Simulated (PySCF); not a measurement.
# BH₆O₃Si₃ (SMILES [BH][SiH]1O[SiH2]O[SiH2]O1) (doublet): what the fields show

Input

```
{"job": {"kind": "epr", "basis": "pcH-1"}, "charge": 0, "multiplicity": 2}
B      2.543770    -1.024907    -0.754776
Si     1.227265    -0.500106     0.536394
O     -0.144242    -1.391847     0.336867
Si    -1.641013    -0.946679    -0.084155
O     -1.682465     0.656967    -0.345676
Si    -0.521031     1.783191    -0.198836
O      0.864575     1.083400     0.254599
H      3.650558    -1.361060    -0.801494
H      1.372602    -0.516046     2.006033
H     -1.933566    -1.583722    -1.359761
H     -2.512909    -1.211041     1.050008
H     -0.923711     2.680834     0.872624
H     -0.304221     2.331502    -1.529555
```

Run with:

```sh
OMP_NUM_THREADS=1 python probes_run.py task.json out
```

Geometry: GFN2-xTB.

Level of theory: UKS B3LYP, pcH-1 on B H O Si, non-relativistic, mean-field spin-orbit, GIAO in PySCF 2.14.0, density-fitted response routines.

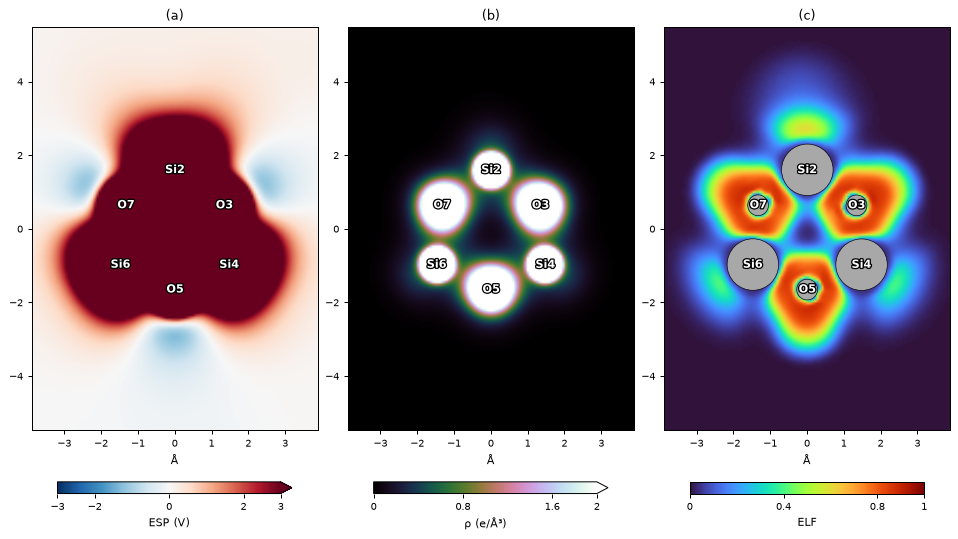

Figure 1. (a) electrostatic potential; (b) total electron density; (c) electron localisation function on the plane of atoms O3, Si4 and O5. Grey discs cover the atomic cores in the ELF map.

Q: What does the map show?

A: Atoms in the plane: Si and O.
Si–O (1.62 Å): ρ at the midpoint is about 1.2 e/Å³; the ELF peaks at about 0.85 between the atoms, as expected for a polar covalent bond.
The ELF also peaks beside O5, O3 and O7, away from the bonds: non-bonding electrons, paired or unpaired.
In this plane, outside the dense part of the molecule, the potential is most negative (−1.3 V) near O5.

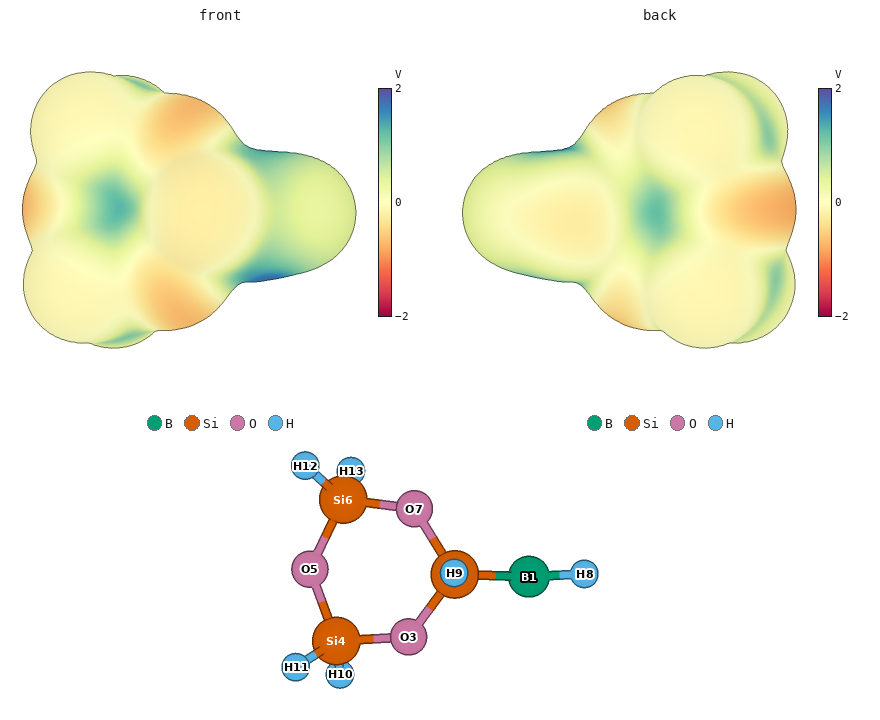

Figure 2. The electrostatic potential painted on the density surface at 0.001 e/bohr³, seen from the front and from behind; red is negative and blue positive. The bare structure is drawn below in the same view.

Q: Describe the electrostatic potential map.

A: The most negative region (about −0.8 V) lies over O5, the most positive (about +1.7 V) over B1.

Timing: the PySCF run behind this (13 atoms in its input) took 98 s on one thread of Arm Neoverse V2, with a peak memory of 0.97 GiB. The host was shared with other jobs.
